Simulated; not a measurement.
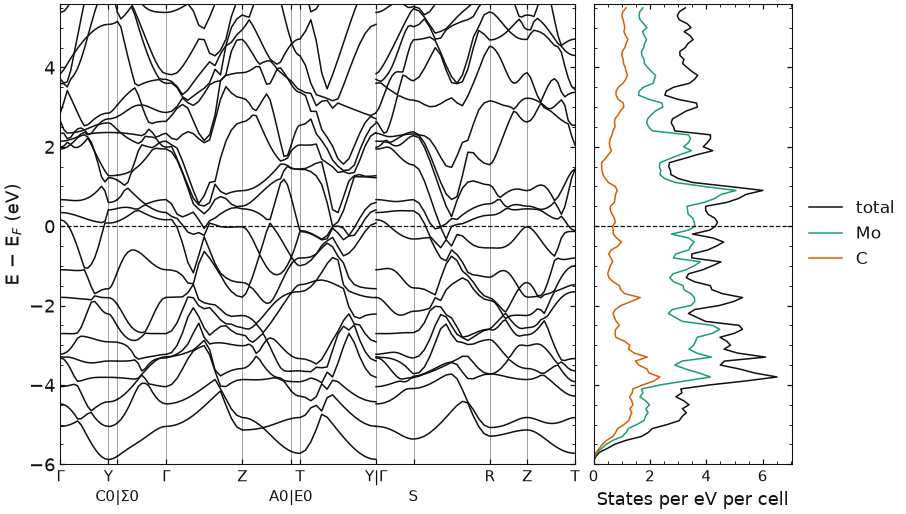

Band structure and density of states of Mo₃C₂, space group Cmmm (No. 65), 5 atoms in the cell. Method: DFT PBE, scalar-relativistic, plane waves, PAW, no spin polarisation, 8×8×14 k mesh, 420 eV cutoff, Gaussian smearing of 0.1 eV. Energies are counted from the Fermi level. The partial curves are projected on Löwdin-orthogonalised atomic shells.

A metal: bands cross the Fermi level along this path. The last band that the electron count would fill rises to 0.54 eV above the Fermi level between Σ0 and Γ, leaving holes there, and the next band dips to 0.33 eV below it between T and Y, holding electrons: an overlap of 0.87 eV. At R the nearest levels lie 0.55 eV below and 0.28 eV above the Fermi level. The density of states at the Fermi level is about 4.1 per eV and cell (mean within 0.25 eV), or 0.83 per atom.

The structure is an invented one, so it need not be a known or stable phase.

Time and hardware: the PBE single point behind this (5 atoms in its input) took 2.8 min of wall time on one thread of Intel Xeon at 2.5 GHz (Skylake/Cascade Lake), with a peak memory of 0.74 GiB. The host was shared, so the time is rough. The program was a development build.
